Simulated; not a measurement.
# Rb2GaIrC6N6: one candidate of a structure search, part 2 of 4

Aim: relax a trial structure of Rb2GaIrC6N6 and see where it ends.

DFT PBE, scalar-relativistic, plane waves, PAW.

### 3 A loose first relaxation

Edit input.yaml of step 2 so:

```diff
@@ -38 +38,6 @@
   spin_polarized: true
+relax:
+  adjacent_minimum: "off"
+  f_tol: 0.04
+  max_steps: 70
+  cell: { stress_tol: 0.4 }
```

The run is started by

```console
$ dft run input.yaml --threads 1 --pin off --max-ram 2560MiB --backend cpu --events-out ev --progress --plain --runs-dir out
```

What it wrote:

```text
Warning: RAYON_NUM_THREADS=1 ignored (pool sized by the plan → 1); use --threads N
Engine: dft, aarch64-unknown-linux-gnu
[... 7 set-up lines as earlier in the session ...]
  parameter kappa = 0.804
  parameter beta = 0.06672455060314922
  exchange = pbe_x(kappa = kappa, mu = beta*pi^2/3)
  correlation = pbe_c(beta = beta)
Crystal: 16 atoms, lattice volume = 261.188 Å³
Basis set: ecut = 420 eV, 5029 PW (Γ), exchange–correlation on 96×96×96 points (8 copies of the dense FFT grid, shifted against one another)
Bands: 68, of which v1, the nominal top of the filled ones, is band 51 counted from 1 (50 counted from 0)
Symmetry: 48 space group operations
Space group: Fm-3m (ITA 225), of the structure as read, at distance tolerance 6.4e-5 Å
Magnetic group: BNS 225.116 (UNI 1618), of the structure as read, at distance tolerance 6.4e-5 Å
k-points: 8 of 64
Non-local potential: Rb, projectors of the file, l = 0: 3, l = 1: 2, l = 2: 2
Non-local potential: Ga, projectors of the file, l = 0: 2, l = 1: 2, l = 2: 3, l = 3: 1
Non-local potential: Ir, projectors of the file, l = 0: 3, l = 1: 2, l = 2: 2, l = 3: 1
Non-local potential: C, projectors of the file, l = 0: 2, l = 1: 2, l = 2: 1
Non-local potential: N, projectors of the file, l = 0: 2, l = 1: 2, l = 2: 1
PAW form: soft (Blöchl's): semilocal exchange-correlation on the pseudo side does not see the compensation charge
PAW one-centre angular grid: Rb, 110 points (default); XC on 64 Gauss nodes
PAW one-centre angular grid: Ga, 590 points (default); XC on 64 Gauss nodes
PAW one-centre angular grid: Ir, 590 points (default); XC on 64 Gauss nodes
PAW one-centre angular grid: C, 110 points (default); XC on 64 Gauss nodes
PAW one-centre angular grid: N, 110 points (default); XC on 64 Gauss nodes
Initial density: superposition of atomic densities (chi_scale 0.1, normalization cell, long waves kept (reshape's long-wave potential 0.05 eV rms))
Starting moments: Σ|m| = 1 μB on 1 of 16 sites
Initial wavefunctions: pseudopotential atomic-orbital guess
Functional: x = pbe(κ = 0.804, μ = 0.2195149727645171), c = pbe(β = 0.06672455060314922)
SCF iter   1: F=—  HF=-26072.432140 eV  |F-HF|=—  |Δ(HF+E_count)|=         —  Δρ=7.60e-2 (↑7.60e-2 ↓6.32e-2)  dr2=1.16e2  dr2_m=3.57e-1  M=0.026 μB ∫|m|=0.355 μB  β_m=0.30  ethr=3.10e-3  ⟨swp⟩=9.2  Hψ=5285  notcnv=0  defer=5
preconditioner: auto → Resta (q_TF=auto, 2.333 Å⁻¹)  ε∞=3.9  [insulator: Δε(μ)=0.131 eV  Ē_g=11.050 eV  σ=0.100 eV  W_gap=0.58  n_scr=58 (ndim 8)  ℏωp=18.9 eV  f_vac=0.019  D(μ)=4.70/eV (n_scr^D=26)  ε∞_Penn≈3.9]
spin=Collinear: Resta preconditioning applied to the charge; magnetization (m = ρ↑ − ρ↓) channel mixes plain (no charge-response kernel on spin).
SCF iter   2: F=—  HF=-26057.327063 eV  |F-HF|=—  |Δ(HF+E_count)|=    1.51e1  Δρ=3.52e-2 (↑3.05e-2 ↓3.52e-2)  dr2=8.02e0  dr2_m=1.51e-1  M=0.289 μB ∫|m|=0.293 μB  β_m=0.30  ethr=3.10e-3  ⟨swp⟩=3.8  Hψ=2734  notcnv=0  defer=124
preconditioner: auto → Kerker (q_TF=auto, 2.333 Å⁻¹)  [metal: Δε(μ)=0.027 eV  Ē_g=13.543 eV  σ=0.100 eV  W_gap=0.15  n_scr=58 (ndim 8)  ℏωp=21.8 eV  f_vac=0.029  D(μ)=15.93/eV (n_scr^D=168)]
spin=Collinear: Kerker preconditioning applied to the charge; magnetization (m = ρ↑ − ρ↓) channel mixes plain (no charge-response kernel on spin).
SCF iter   3: F=—  HF=-26055.993114 eV  |F-HF|=—  |Δ(HF+E_count)|=    1.33e0  Δρ=2.47e-2 (↑2.27e-2 ↓2.47e-2)  dr2=4.48e0  dr2_m=1.30e-1  M=0.098 μB ∫|m|=0.134 μB  β_m=0.30  ethr=3.10e-3  ⟨swp⟩=2.6  Hψ=1435  notcnv=0  defer=96
SCF iter   4: F=—  HF=-26054.498382 eV  |F-HF|=—  |Δ(HF+E_count)|=    1.49e0  Δρ=8.47e-3 (↑7.19e-3 ↓8.47e-3)  dr2=4.25e-1  dr2_m=6.60e-2  M=0.097 μB ∫|m|=0.118 μB  β_m=0.30  ethr=3.10e-3  ⟨swp⟩=3.1  Hψ=2229  notcnv=0  defer=108
SCF iter   5: F=—  HF=-26054.503766 eV  |F-HF|=—  |Δ(HF+E_count)|=   5.38e-3  Δρ=5.78e-3 (↑5.78e-3 ↓4.04e-3)  dr2=2.08e-1  dr2_m=3.78e-2  M=0.071 μB ∫|m|=0.090 μB  β_m=0.30  ethr=4.17e-4  ⟨swp⟩=2.0  Hψ=1569  notcnv=0  defer=108
SCF iter   6: F=—  HF=-26054.522462 eV  |F-HF|=—  |Δ(HF+E_count)|=   1.87e-2  Δρ=4.18e-3 (↑4.18e-3 ↓2.89e-3)  dr2=4.21e-2  dr2_m=2.03e-2  M=0.064 μB ∫|m|=0.077 μB  β_m=0.30  ethr=2.04e-4  ⟨swp⟩=2.2  Hψ=1932  notcnv=0  defer=109
SCF iter   7: F=—  HF=-26054.529711 eV  |F-HF|=—  |Δ(HF+E_count)|=   7.25e-3  Δρ=2.83e-3 (↑1.74e-3 ↓2.83e-3)  dr2=1.57e-2  dr2_m=1.09e-2  M=0.061 μB ∫|m|=0.070 μB  β_m=0.30  ethr=4.13e-5  ⟨swp⟩=2.2  Hψ=1625  notcnv=0  defer=107
Mixer restart at iter 7: flushing history
spin-set hold released at iteration 7 (site moments contracting): the magnetisation degrees of freedom join the quasi-Newton model from the next iteration; the mixer history was flushed
SCF iter   8: F=—  HF=-26054.532686 eV  |F-HF|=—  |Δ(HF+E_count)|=   2.97e-3  Δρ=1.94e-3 (↑1.43e-3 ↓1.94e-3)  dr2=7.59e-3  dr2_m=5.97e-3  M=0.057 μB ∫|m|=0.063 μB  β_m=0.65  ethr=1.54e-5  ⟨swp⟩=1.2  Hψ=984  notcnv=0  defer=107
SCF iter   9: F=—  HF=-26054.540353 eV  |F-HF|=—  |Δ(HF+E_count)|=   7.67e-3  Δρ=4.20e-4 (↑3.20e-4 ↓4.20e-4)  dr2=1.96e-3  dr2_m=1.27e-4  M=0.047 μB ∫|m|=0.049 μB  β_m=0.70  ethr=7.44e-6  ⟨swp⟩=2.1  Hψ=1374  notcnv=0  defer=107
SCF iter  10: F=—  HF=-26054.541962 eV  |F-HF|=—  |Δ(HF+E_count)|=   1.61e-3  Δρ=1.76e-4 (↑1.76e-4 ↓1.67e-4)  dr2=7.66e-4  dr2_m=8.39e-6  M=0.045 μB ∫|m|=0.047 μB  β_m=0.82  ethr=1.93e-6  ⟨swp⟩=2.0  Hψ=1581  notcnv=0  defer=107
SCF iter  11: F=—  HF=-26054.542560 eV  |F-HF|=—  |Δ(HF+E_count)|=   5.98e-4  Δρ=1.20e-4 (↑9.42e-5 ↓1.20e-4)  dr2=2.57e-4  dr2_m=3.88e-6  M=0.045 μB ∫|m|=0.047 μB  β_m=0.81  ethr=7.51e-7  ⟨swp⟩=2.0  Hψ=1594  notcnv=0  defer=107
SCF iter  12: F=—  HF=-26054.542676 eV  |F-HF|=—  |Δ(HF+E_count)|=   1.16e-4  Δρ=3.74e-5 (↑3.43e-5 ↓3.74e-5)  dr2=2.99e-5  dr2_m=7.07e-7  M=0.045 μB ∫|m|=0.047 μB  β_m=0.90  ethr=2.52e-7  ⟨swp⟩=2.0  Hψ=1606  notcnv=0  defer=107
SCF iter  13: F=—  HF=-26054.542466 eV  |F-HF|=—  |Δ(HF+E_count)|=   2.10e-4  Δρ=3.23e-5 (↑3.13e-5 ↓3.23e-5)  dr2=1.45e-5  dr2_m=1.31e-8  M=0.045 μB ∫|m|=0.046 μB  β_m=0.84  ethr=2.93e-8  ⟨swp⟩=2.0  Hψ=1720  notcnv=0  defer=112
SCF iter  14: F=—  HF=-26054.542463 eV  |F-HF|=—  |Δ(HF+E_count)|=   2.16e-6  Δρ=1.19e-5 (↑1.19e-5 ↓1.09e-5)  dr2=2.25e-6  dr2_m=5.22e-8  M=0.045 μB ∫|m|=0.046 μB  β_m=0.92  ethr=1.42e-8  ⟨swp⟩=2.0  Hψ=1688  notcnv=0  defer=112
SCF iter  15: F=—  HF=-26054.542464 eV  |F-HF|=—  |Δ(HF+E_count)|=   2.03e-8  Δρ=2.55e-6 (↑2.39e-6 ↓2.55e-6)  dr2=1.16e-7  dr2_m=6.28e-9  M=0.045 μB ∫|m|=0.046 μB  β_m=0.96  ethr=2.20e-9  ⟨swp⟩=2.0  Hψ=1495  notcnv=0  defer=112
iter 16 did not close the SCF: its close was put off for a magnetic moment that had not settled (scf_convergence_deferred on its scf_iter line)
SCF iter  16: F=-26054.542464 eV  HF=-26054.542464 eV  |F-HF|=7.01e-9  |Δ(HF+E_count)|=   4.54e-8  Δρ=8.99e-7 (↑8.44e-7 ↓8.99e-7)  dr2=7.50e-9  dr2_m=1.11e-9  M=0.045 μB ∫|m|=0.046 μB  β_m=0.98  ethr=9.80e-11  ⟨swp⟩=12.5  Hψ=5116  notcnv=0
iter 17 did not close the SCF: its close was put off for a magnetic moment that had not settled (scf_convergence_deferred on its scf_iter line)
SCF iter  17: F=-26054.542464 eV  HF=-26054.542464 eV  |F-HF|=1.51e-9  |Δ(HF+E_count)|=   1.25e-8  Δρ=7.24e-7 (↑6.51e-7 ↓7.24e-7)  dr2=4.41e-10  dr2_m=1.06e-9  M=0.044 μB ∫|m|=0.046 μB  β_m=0.99  ethr=7.36e-12  ⟨swp⟩=1.0  Hψ=2765  notcnv=0
iter 18 did not close the SCF: its close was put off for a magnetic moment that had not settled (scf_convergence_deferred on its scf_iter line)
SCF iter  18: F=-26054.542464 eV  HF=-26054.542464 eV  |F-HF|=7.24e-10  |Δ(HF+E_count)|=   3.96e-9  Δρ=6.58e-7 (↑6.41e-7 ↓6.58e-7)  dr2=2.68e-10  dr2_m=9.79e-10  M=0.044 μB ∫|m|=0.045 μB  β_m=1.00  ethr=1.00e-12  ⟨swp⟩=1.1  Hψ=2879  notcnv=0
iter 19 did not close the SCF: its close was put off for a magnetic moment that had not settled (scf_convergence_deferred on its scf_iter line)
SCF iter  19: F=-26054.542464 eV  HF=-26054.542464 eV  |F-HF|=9.31e-10  |Δ(HF+E_count)|=   2.64e-9  Δρ=6.51e-7 (↑6.51e-7 ↓6.34e-7)  dr2=1.21e-10  dr2_m=9.72e-10  M=0.044 μB ∫|m|=0.045 μB  β_m=1.00  ethr=1.00e-12  ⟨swp⟩=1.1  Hψ=2867  notcnv=0
iter 20 did not close the SCF: its close was put off for a magnetic moment that had not settled (scf_convergence_deferred on its scf_iter line)
SCF iter  20: F=-26054.542464 eV  HF=-26054.542464 eV  |F-HF|=9.75e-10  |Δ(HF+E_count)|=   2.55e-9  Δρ=6.37e-7 (↑6.37e-7 ↓6.35e-7)  dr2=1.15e-11  dr2_m=9.67e-10  M=0.044 μB ∫|m|=0.045 μB  β_m=1.00  ethr=1.00e-12  ⟨swp⟩=1.0  Hψ=2853  notcnv=0
iter 21 did not close the SCF: its close was put off for a magnetic moment that had not settled (scf_convergence_deferred on its scf_iter line)
SCF iter  21: F=-26054.542464 eV  HF=-26054.542464 eV  |F-HF|=9.50e-10  |Δ(HF+E_count)|=   5.97e-9  Δρ=6.36e-7 (↑6.36e-7 ↓6.23e-7)  dr2=1.09e-11  dr2_m=9.46e-10  M=0.043 μB ∫|m|=0.044 μB  β_m=1.00  ethr=1.00e-12  ⟨swp⟩=1.0  Hψ=2866  notcnv=0
iter 22 did not close the SCF: its close was put off for a magnetic moment that had not settled (scf_convergence_deferred on its scf_iter line)
SCF iter  22: F=-26054.542464 eV  HF=-26054.542464 eV  |F-HF|=9.24e-10  |Δ(HF+E_count)|=   5.84e-9  Δρ=6.26e-7 (↑6.21e-7 ↓6.26e-7)  dr2=3.96e-12  dr2_m=9.31e-10  M=0.043 μB ∫|m|=0.044 μB  β_m=1.00  ethr=1.00e-12  ⟨swp⟩=1.0  Hψ=2866  notcnv=0
iter 23 did not close the SCF: its close was put off for a magnetic moment that had not settled (scf_convergence_deferred on its scf_iter line)
SCF iter  23: F=-26054.542464 eV  HF=-26054.542464 eV  |F-HF|=8.22e-10  |Δ(HF+E_count)|=   2.74e-8  Δρ=6.21e-7 (↑6.21e-7 ↓5.70e-7)  dr2=4.45e-11  dr2_m=8.44e-10  M=0.041 μB ∫|m|=0.042 μB  β_m=1.00  ethr=1.00e-12  ⟨swp⟩=1.5  Hψ=3839  notcnv=0
iter 24 did not close the SCF: its close was put off for a magnetic moment that had not settled (scf_convergence_deferred on its scf_iter line)
SCF iter  24: F=-26054.542464 eV  HF=-26054.542464 eV  |F-HF|=5.09e-10  |Δ(HF+E_count)|=   1.69e-7  Δρ=4.10e-7 (↑3.27e-7 ↓4.10e-7)  dr2=1.88e-10  dr2_m=2.96e-10  M=0.024 μB ∫|m|=0.025 μB  β_m=0.97  ethr=1.00e-12  ⟨swp⟩=2.8  Hψ=4973  notcnv=0
SCF iter  25: F=-26054.542464 eV  HF=-26054.542464 eV  |F-HF|=3.82e-10  |Δ(HF+E_count)|=   8.60e-8  Δρ=1.36e-7 (↑1.36e-7 ↓1.32e-7)  dr2=2.13e-10  dr2_m=1.18e-11  M=0.004 μB ∫|m|=0.005 μB  ethr=1.00e-12  ⟨swp⟩=3.0  Hψ=5133  notcnv=0
SCF 1 converged in 25 iterations: F = -26054.542464 eV  dr2 = 2.13e-10
relax step   1: F+E_penalty+E_count = -26054.54246387 eV  Δ(F+E_penalty+E_count) = +0.000e0 eV  max|allowed force component| = 2.924e0 eV/Å  Δτ_max = 0.0000 Å  P = +11.489 GPa  Ω = 261.188 Å³  (25 SCF iters, dr2 threshold 1.00e-7 eV, accepted)
[... from here on, the SCF cycles and remarks between the steps are left out ...]
relax step   2: F+E_penalty+E_count = -26056.40448565 eV  Δ(F+E_penalty+E_count) = -1.862e0 eV  max|allowed force component| = 1.242e0 eV/Å  Δτ_max = 0.0733 Å  P = +3.098 GPa  Ω = 278.384 Å³  energy of the carried Pulay correction = -3.649e-2 eV  (12 SCF iters, dr2 threshold 1.60e-6 eV, accepted)
relax step   3: F+E_penalty+E_count = -26056.69431792 eV  Δ(F+E_penalty+E_count) = -2.898e-1 eV  max|allowed force component| = 3.985e-1 eV/Å  Δτ_max = 0.0400 Å  P = +0.846 GPa  Ω = 287.923 Å³  energy of the carried Pulay correction = -5.575e-2 eV  (9 SCF iters, dr2 threshold 1.60e-6 eV, accepted)
relax step   4: F+E_penalty+E_count = -26056.71524207 eV  Δ(F+E_penalty+E_count) = -2.092e-2 eV  max|allowed force component| = 5.199e-2 eV/Å  Δτ_max = 0.0141 Å  P = +0.117 GPa  Ω = 291.913 Å³  energy of the carried Pulay correction = -6.361e-2 eV  (9 SCF iters, dr2 threshold 1.60e-6 eV, accepted)
relax step   5: F+E_penalty+E_count = -26056.71427736 eV  Δ(F+E_penalty+E_count) = +9.647e-4 eV  max|allowed force component| = 3.707e-2 eV/Å  Δτ_max = 0.0026 Å  P = -0.066 GPa  Ω = 292.729 Å³  energy of the carried Pulay correction = -6.520e-2 eV  (8 SCF iters, dr2 threshold 1.69e-7 eV, accepted)
relax step   6: F+E_penalty+E_count = -26056.82637169 eV  Δ(F+E_penalty+E_count) = -1.121e-1 eV  max|allowed force component| = 4.429e-2 eV/Å  Δτ_max = 0.0000 Å  P = +0.439 GPa  Ω = 292.729 Å³  stress off target by 4.39e-1 GPa  SCF on the basis re-selected at this cell (its energy is not comparable with the rows above)  (8 SCF iters)
relax step   7: F+E_penalty+E_count = -26056.82584344 eV  Δ(F+E_penalty+E_count) = +5.282e-4 eV  max|allowed force component| = 8.554e-3 eV/Å  Δτ_max = 0.0026 Å  P = +0.043 GPa  Ω = 294.569 Å³  energy of the carried Pulay correction = -3.607e-3 eV  (8 SCF iters, dr2 threshold 4.81e-7 eV, accepted)
relax step   8: F+E_penalty+E_count = -26056.82976460 eV  Δ(F+E_penalty+E_count) = -3.921e-3 eV  max|allowed force component| = 8.683e-3 eV/Å  Δτ_max = 0.0000 Å  P = +0.048 GPa  Ω = 294.569 Å³  stress off target by 4.80e-2 GPa  SCF on the basis re-selected at this cell (its energy is not comparable with the rows above)  (5 SCF iters)
basis re-selected at this cell: Δ(F+E_penalty+E_count) = -3.921e-3 eV, ΔP = +0.005 GPa vs the last step (what re-selecting the basis moved, of the pressure what is left beyond the Pulay correction that the steps carried, after the strain that the cell walked since its last selection, with what the two solves' SCF thresholds leave and, on support functions, any second-order correction that the steps lacked; it is no measure of the basis error at this ecutwfc). This SCF's stress stands 4.80e-2 GPa from its target on what of the cell is left free (relax.cell.stress_tol is 4.00e-1 GPa) and its largest allowed force component is 8.68e-3 eV/Å (relax.f_tol is 4.00e-2 eV/Å): within both
SCF converged after 5 iterations
Magnetization: -0.0002 μB (50.9999 up, 51.0001 down)
Absolute magnetization: 0.0002 μB (∫|ρ↑−ρ↓|, with the PAW one-centre terms)
Spin contamination: 0.0000 ħ² per cell (⟨S²⟩ above its minimum at these occupations)
Per-site moments (μB) at R_I (Å): [(-2.1636270325485256e-6, 1.5557583957560281), (-2.1636270323809193e-6, 1.5557583957560284), (-1.6004236051430286e-6, 0.8710064472552889), (-1.6177687276395835e-6, 0.8166204667977405), (-3.0564302078646267e-6, 0.49079915586450445), (-3.0564302078801143e-6, 0.49079915586450445), (-3.056430207861197e-6, 0.4907991558645047), (-3.0564302078714792e-6, 0.49079915586450357), (-3.05643020784721e-6, 0.49079915586450357), (-3.0564302078744214e-6, 0.4907991558645043), (-6.719520936993955e-6, 0.49079915586450445), (-6.719520936968973e-6, 0.49079915586450445), (-6.7195209369840316e-6, 0.4907991558645047), (-6.719520936998177e-6, 0.49079915586450357), (-6.719520936987359e-6, 0.49079915586450357), (-6.7195209369861474e-6, 0.4907991558645043)]
Free energy (F): -26056.829765 eV
Harris-Foulkes:  -26056.829765 eV  (|F-HF|=8.01e-9)
Internal energy: -26056.773083 eV  (E = F + TS)
E sigma→0 (E₀):  -26056.801424 eV
Entropy (-TS):   -0.056682 eV (-3.543 meV/atom)
Fermi energy:    6.931137 eV
--- Per-component energies (eV) ---
  E_band       = -932.925092
  E_kinetic    = 2411.848387
  E_local      = -10302.958352  (includes V_loc(G=0)·N_el)
  E_nonlocal   = 1299.396583
  E_hartree    = 3982.735778
  E_xc         = -1226.956461
  E_vxc        = -1419.744749  (∫ρ·V_xc dr)
  E_paw        = -17816.427634  (= ΣΔE_a)
  E_vpaw       = -886.939282  (= ΣTr[D̂ρ^β])
  E_aug_tail   = 0.000583  (compensation charges beyond the density's cutoff)
  E_ewald      = -4404.411966
  E_smearing   = -0.056682  (= −TS)
  E_closure    = -0.000000  (closes the sum)
  Σ components = -26056.829765   (vs F -26056.829765, Δ=0.00e0)
--- Forces (eV/Å), atoms counted from 1 ---
  atom   1  Rb    -0.00000000     0.00000000     0.00000000
  atom   2  Rb     0.00000000    -0.00000000    -0.00000000
  atom   3  Ga    -0.00000000     0.00000000    -0.00000000
  atom   4  Ir     0.00000000    -0.00000000    -0.00000000
  atom   5  C      0.00868282     0.00000000    -0.00000000
  atom   6  C     -0.00000000     0.00868282    -0.00000000
  atom   7  C      0.00000000    -0.00000000     0.00868282
  atom   8  C     -0.00868282    -0.00000000     0.00000000
  atom   9  C     -0.00000000    -0.00868282     0.00000000
  atom  10  C     -0.00000000     0.00000000    -0.00868282
  atom  11  N     -0.00524727    -0.00000000     0.00000000
  atom  12  N     -0.00000000    -0.00524727     0.00000000
  atom  13  N     -0.00000000     0.00000000    -0.00524727
  atom  14  N      0.00524727     0.00000000     0.00000000
  atom  15  N      0.00000000     0.00524727    -0.00000000
  atom  16  N      0.00000000    -0.00000000     0.00524727
  max |Σ_I F_I| component: 1.62e-17 eV/Å
--- Stress (GPa, compression-positive) ---
        0.047959       0.000000       0.000000
        0.000000       0.047959       0.000000
        0.000000       0.000000       0.047959
  P = ⅓ Tr σ = 0.0480 GPa (0.480 kbar)
--- Band table (eV; the first three rows and the last of 16) ---
  k-point 0 ↑: bands = ["-89.2220", "-46.0909", "-46.0909", "-46.0909", "-22.8613", "-22.8592", "-14.1264", "-13.7395", "-13.7395", "-13.7160", "-13.7160", "-13.7160", "-9.8716", "-9.8716", "-9.6730", "-9.6730", "-9.6730", "-6.9490", "-6.9490", "-6.9490", "-6.9218", "-6.9218", "-6.9218", "-6.4506", "-5.2578", "-5.2578", "-4.2694", "-3.6260", "-3.6260", "-3.6260", "-1.8071", "-1.8071", "-1.8071", "-0.7161", "-0.7161", "-0.7161", "0.1193", "0.1193", "0.1193", "0.1669", "0.1669", "0.1669", "0.7621", "0.7621", "0.7621", "1.3991", "1.3991", "2.1478", "2.1478", "2.1478", "6.6201", "7.4916", "7.4916", "7.4916", "7.5876", "7.5876", "7.5876", "7.7458", "7.7458", "8.5080", "8.5080", "8.5080", "9.3138", "9.3480", "9.3480", "10.0318", "10.0318", "10.0318"]
[... 3 lines left out ...]
--- Relaxed structure (6 steps of the walk, 6 accepted, 2 SCFs on fresh bases) ---
  F+E_penalty+E_count = -26056.82976460 eV   max|allowed force component| = 8.683e-3 eV/Å   (the final SCF, on the basis selected at the relaxed cell)
  cell:  # Å, volume = 294.5687 Å³
    - [4.77691137176355e-35, 5.281032896769779, 5.281032896769779]
    - [5.281032896769779, -5.604909245277542e-34, 5.281032896769779]
    - [5.281032896769779, 5.281032896769779, -1.824780109280733e-33]
  atoms:
    - { symbol: Rb, position: [0.25, 0.25, 0.25] }
    - { symbol: Rb, position: [0.75, 0.75, 0.75] }
    - { symbol: Ga, position: [3.3490649299144935e-19, 2.434165836398497e-19, 3.973466866000332e-20] }
    - { symbol: Ir, position: [0.5, 0.5, 0.5] }
    - { symbol: C, position: [0.8000835421308877, 0.19991645786911227, 0.19991645786911227] }
    - { symbol: C, position: [0.19991645786911227, 0.8000835421308877, 0.19991645786911227] }
    - { symbol: C, position: [0.19991645786911225, 0.19991645786911225, 0.8000835421308877] }
    - { symbol: C, position: [0.19991645786911227, 0.8000835421308877, 0.8000835421308876] }
    - { symbol: C, position: [0.8000835421308877, 0.19991645786911227, 0.8000835421308876] }
    - { symbol: C, position: [0.8000835421308877, 0.8000835421308877, 0.19991645786911227] }
    - { symbol: N, position: [0.6874335966858527, 0.3125664033141473, 0.3125664033141473] }
    - { symbol: N, position: [0.3125664033141473, 0.6874335966858527, 0.3125664033141473] }
    - { symbol: N, position: [0.3125664033141473, 0.3125664033141473, 0.6874335966858527] }
    - { symbol: N, position: [0.3125664033141472, 0.6874335966858528, 0.6874335966858527] }
    - { symbol: N, position: [0.6874335966858528, 0.3125664033141472, 0.6874335966858527] }
    - { symbol: N, position: [0.6874335966858528, 0.6874335966858528, 0.3125664033141472] }
--- Löwdin populations: 16 sites ---
  site symbol       q [e]    m [muB]
     0     Rb      8.1223    -0.0000
     1     Rb      8.1223    -0.0000
     2     Ga     12.5978    -0.0000
     3     Ir     15.7688    -0.0000
     4      C      4.1637    -0.0000
     5      C      4.1637    -0.0000
     6      C      4.1637    -0.0000
     7      C      4.1637    -0.0000
     8      C      4.1637    -0.0000
     9      C      4.1637    -0.0000
    10      N      5.2886    -0.0000
    11      N      5.2886    -0.0000
    12      N      5.2886    -0.0000
    13      N      5.2886    -0.0000
    14      N      5.2886    -0.0000
    15      N      5.2886    -0.0000
  spilling = 0.006611 (of n_electrons = 102.000000)
```

It took 7.1 min on 1 thread of Arm Neoverse N1, shared host; peak memory 0.83 GiB.

The steps of the relaxation:

```csv
step,energy from step 1 (eV/cell),largest force component (eV/Å),pressure (GPa),volume (Å³)
1,0.0000,2.9244,11.49,261.19
2,-1.8620,1.2421,3.10,278.38
3,-2.1519,0.3985,0.85,287.92
4,-2.1728,0.0520,0.12,291.91
5,-2.1718,0.0371,-0.07,292.73
6,-2.2839,0.0443,0.44,292.73
7,-2.2834,0.0086,0.04,294.57
8,-2.2873,0.0087,0.05,294.57
```

Step 1 is the start. Steps 6, 8 each repeat the geometry before them on a plane-wave basis chosen anew, so the energy can jump there without any move.

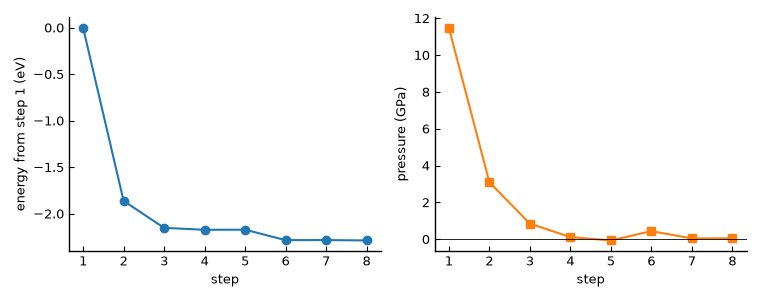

Energy and pressure along the relaxation.

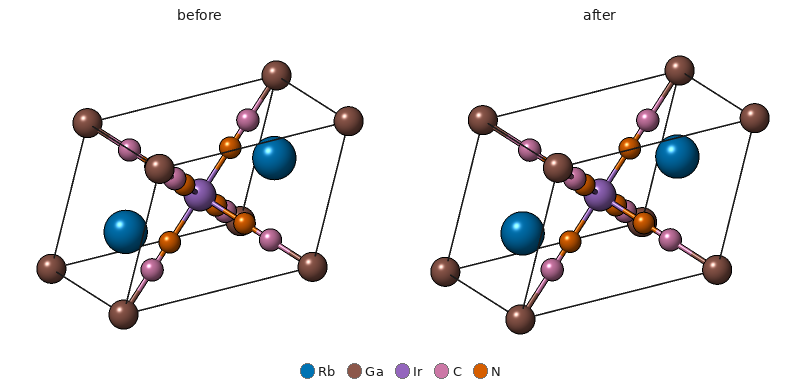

Before and after, at one scale.

|  | before | after | change |
| --- | --- | --- | --- |
| a (Å) | 7.175 | 7.469 | +4.1 % |
| b (Å) | 7.175 | 7.469 | +4.1 % |
| c (Å) | 7.175 | 7.469 | +4.1 % |
| volume (Å³/atom) | 16.32 | 18.41 | +12.8 % |
| shortest distance (Å) | 1.170 | 1.190 | +1.7 % |
| space group (0.01 Å) | Fm-3m | Fm-3m | same |

Forces and stress were held to the start's 48 operations: a distortion of lower symmetry was not tested.

Site by site:

```
atom  Löwdin electrons
 Rb1              8.12
 Rb2              8.12
 Ga3             12.60
 Ir4             15.77
  C5              4.16
  C6              4.16
  C7              4.16
  C8              4.16
  C9              4.16
 C10              4.16
 N11              5.29
 N12              5.29
 N13              5.29
 N14              5.29
 N15              5.29
 N16              5.29
```

The Löwdin counts miss 0.67 of the 102 electrons, which the atomic orbitals do not span, so they are no charges.

(Continued in part 3 of 4.)
